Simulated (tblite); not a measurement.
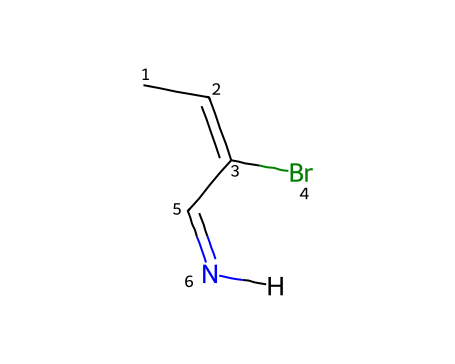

Skeletal drawing with numbered atoms; wedges and dashes mark any stereocentres. The configuration is that of a computed structure (GFN2-xTB).

Question: What are the Cahn–Ingold–Prelog descriptors?

Answer: C2=C3: E; C5=N6: Z.

Timing: the GFN2-xTB harmonic vibrations run behind this (12 atoms in its input) took 0.37 s (wall time) on one thread of Intel Xeon, with a peak memory of 0.18 GiB. The host was shared with other jobs.
